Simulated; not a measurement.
**K2Zn3: a trial structure relaxed**

Where does this trial cell of K2Zn3 go when cell and atoms are let free?

Program: an electronic-structure code. Level of theory: DFT PBE, scalar-relativistic, plane waves, PAW. These are calculated values, not measurements.

### Step 1. Starting point

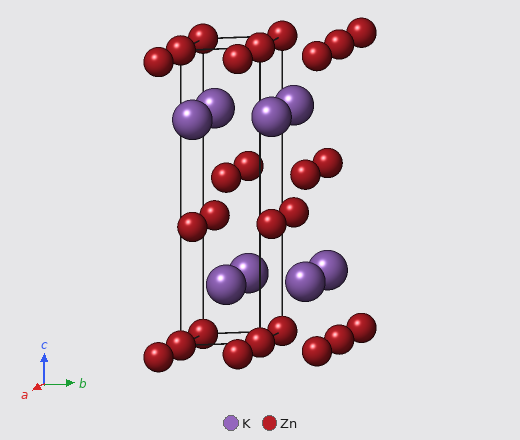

Start, viewed slightly off an axis; potassium purple, zinc red. 2×2×1 cells are drawn. Atoms on the faces are drawn again on the opposite ones.

Structure file:

```cif
data_structure
_symmetry_space_group_name_H-M 'P 1'
_symmetry_Int_Tables_number 1
_cell_length_a 3.8627
_cell_length_b 3.8627
_cell_length_c 14.1125
_cell_angle_alpha 90.000
_cell_angle_beta 90.000
_cell_angle_gamma 120.000
_cell_volume 182.35
loop_
_atom_site_label
_atom_site_type_symbol
_atom_site_fract_x
_atom_site_fract_y
_atom_site_fract_z
_atom_site_occupancy
K1 K 0.66667 0.33333 0.78763 1
K2 K 0.33333 0.66667 0.21237 1
Zn1 Zn 0.33333 0.66667 0.57527 1
Zn2 Zn 0.00000 0.00000 0.00000 1
Zn3 Zn 0.66667 0.33333 0.42473 1
```

The cell is invented: close-packed layers stacked ABCAB|A (P-3m1, No. 164). Lengths come from tabulated atomic sizes and are only a guess.

### Step 2. A first look at the guess

File input.yaml:

```yaml
crystal:
  lattice:
    - [3.86269864, 0.0, 0.0]
    - [-1.93134932, 3.34519515, 0.0]
    - [0.0, 0.0, 14.11250047]
  atoms:
    - { symbol: K, position: [0.66666667, 0.33333333, 0.7876348] }
    - { symbol: K, position: [0.33333333, 0.66666667, 0.2123652] }
    - { symbol: Zn, position: [0.33333333, 0.66666667, 0.57526959] }
    - { symbol: Zn, position: [0.0, 0.0, 0.0] }
    - { symbol: Zn, position: [0.66666667, 0.33333333, 0.42473041] }
basis:
  ecutwfc: 420
kpoints:
  mp_grid: { grid: [6, 6, 2] }
hamiltonian:
  xc: pbe
scf:
  occupations: { method: gaussian, width: 0.1 }
  lower_state_search: "off"
output:
  forces: true
  stress: true
  eigenvalues: true
```

Started as:

```console
> dft run input.yaml --threads 1 --pin off --max-ram 2560MiB --backend cpu --events-out ev --progress --plain --runs-dir out
```

The program printed, shortened:

```text
[...]
SCF converged after 10 iterations
Free energy (F): -13030.896959 eV
[...]
E sigma→0 (E₀):  -13030.887452 eV
Entropy (-TS):   -0.019014 eV (-3.803 meV/atom)
Fermi energy:    3.940435 eV
[...]
--- Forces (eV/Å), atoms counted from 1 ---
  atom   1  K     -0.00000000     0.00000000    -0.12859395
  atom   2  K      0.00000000    -0.00000000     0.12859395
  atom   3  Zn    -0.00000000     0.00000000    -0.27887110
  atom   4  Zn    -0.00000000     0.00000000     0.00000000
  atom   5  Zn     0.00000000    -0.00000000     0.27887110
[...]
--- Stress (GPa, compression-positive) ---
       -0.304971      -0.000000       0.000000
        0.000000      -0.304971       0.000000
        0.000000       0.000000      -2.515167
  P = ⅓ Tr σ = -1.0417 GPa (-10.417 kbar)
--- Band table (eV; the first three rows and the last of 14) ---
[...]
```

Wall time 12 s (1 thread of Arm Neoverse N1, shared host); peak memory 0.4 GiB.

The probe gives pressure -1.0 GPa, largest force 0.28 eV/Å, gap on this mesh none (metal). The coarse relaxation is skipped.

(Continued in part 2 of 3.)
